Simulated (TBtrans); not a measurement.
# 17 atomic layers of GaAs(001), As-terminated, between Pt(100) leads: one junction, two ways to compute it

The conductance of 17 atomic layers of GaAs(001), As-terminated, between Pt(100) leads, counted for one cell of the surface net, at zero bias, for electrons of each energy, on one geometry (PBE, SIESTA), by DZP basis; SZP basis. SZ, SZP and DZP are atomic-orbital bases of growing size. To fit on one net, parts of the stack are strained in the plane by up to 2.4 %. Spin–orbit coupling is left out. Both spins are treated alike.

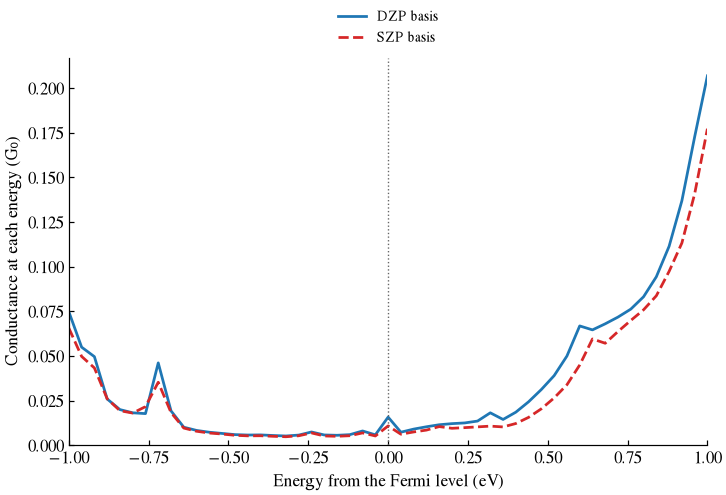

```
      run  conductance at the Fermi level (G₀ = 2e²/h)
DZP basis                                       0.0158
SZP basis                                       0.0109
```

At the Fermi level the largest conductance, 0.0158 G₀ (DZP basis), is 1.5 times the smallest, 0.0109 G₀ (SZP basis). The largest difference from the first one anywhere in the window is 0.032 G₀. Peaks and dips narrower than the step between energies can be missed or misdrawn. PBE makes the gap of a semiconductor too small, which as a rule lets too much through.

Wall times in the study that this comes from, which may hold more runs than are used here (TBtrans, transmission, PBE, Ga8As9Pt26, 43 atoms, k-mesh 8×8×2, transverse mesh 14×14), all on 4 MPI ranks of Arm Neoverse V1, shared host:

| basis | wall time |
| --- | --- |
| DZP | 8.3 min |
| SZP | 2.9 min |

Each time is that of one step. Some steps read the files of earlier runs, which need not all be listed here.
